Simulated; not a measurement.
# Electron bands of YI₃ monolayer in an electric field

YI₃ monolayer, with a = 7.473 Å in the plane. A PBE calculation by the program (a plane-wave cutoff of 420 eV and 6 × 6 × 1 k-points). The field stands at right angles to the layer. Each panel has its zero at its own valence-band top.

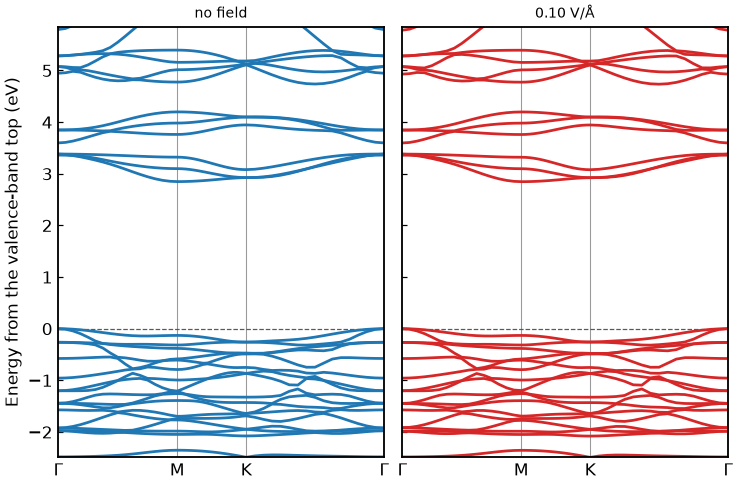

| field | gap on the path (eV) | smallest vertical gap (eV) | valence top | conduction bottom |
| --- | --- | --- | --- | --- |
| no field | 2.85 | 2.98 | Γ | M |
| 0.10 V/Å | 2.85 | 2.98 | Γ | M |

The gap on this path changes by less than 0.01 eV. Gaps from PBE tend to fall short of measured ones, often by a third or more. Spin–orbit coupling is left out.

Measured cost of the runs behind these results (PBE-D3(BJ), YI3, 8 atoms, k-mesh 6×6×1, cutoff 420 eV), all on 4 threads of Intel Xeon Platinum 8488C (Sapphire Rapids), shared host:

| run | wall time |
| --- | --- |
| SCF, bands and DOS | 35 s |
| SCF and bands | 36 s |
